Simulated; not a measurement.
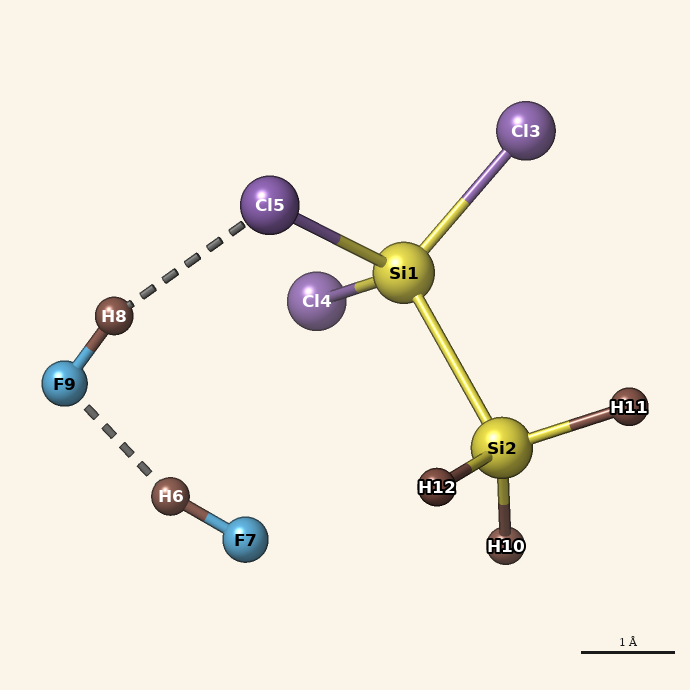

Broken lines mark hydrogen bonds. The computed structure is the end point of a PBE0-D4/def2-TZVP optimisation.

Give donor, acceptor, H···A distance and D–H···A angle of each hydrogen bond.

```tsv
D–H···A	D–H (Å)	H···A (Å)	angle (°)	kind
F7–H6···F9	0.94	1.68	162	intermolecular
F9–H8···Cl5	0.94	2.15	162	intermolecular
```

Time and hardware: the PBE0-D4/def2-TZVP run behind this took 2.3 min (wall time) on one NVIDIA H100 GPU, with 2 threads of AMD EPYC 7R13. Shared host and GPU; development build.
